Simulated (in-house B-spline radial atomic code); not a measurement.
The helium ion He⁺ in the configuration 1s1. It is put inside a hard spherical wall of varying radius. Level of theory: non-relativistic LDA (Slater, VWN5), spherical fractional occupations, point nucleus, hard spherical wall, basis-set limit. Computed with an in-house B-spline radial code. The runs are spin-unpolarised. Wanted, and plotted below: the pressure on the wall (left axis) and the energy above the free species (right axis).

The pressure grows from 0.0033 GPa at 5.03 bohr through 6.3 GPa at 2.86 bohr to 4100 GPa at 1.21 bohr, and the energy above the free species from 0.000310 eV through 0.210 eV to 22.7 eV. The pressure is −dE/dV with V = 4πR³/3.

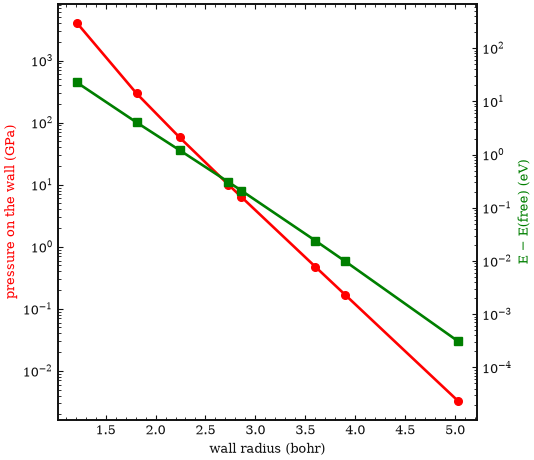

Cost: 11 timed runs behind this needed 0.01 to 0.11 s of wall time each (median 0.01 s), on one thread (processor not recorded).
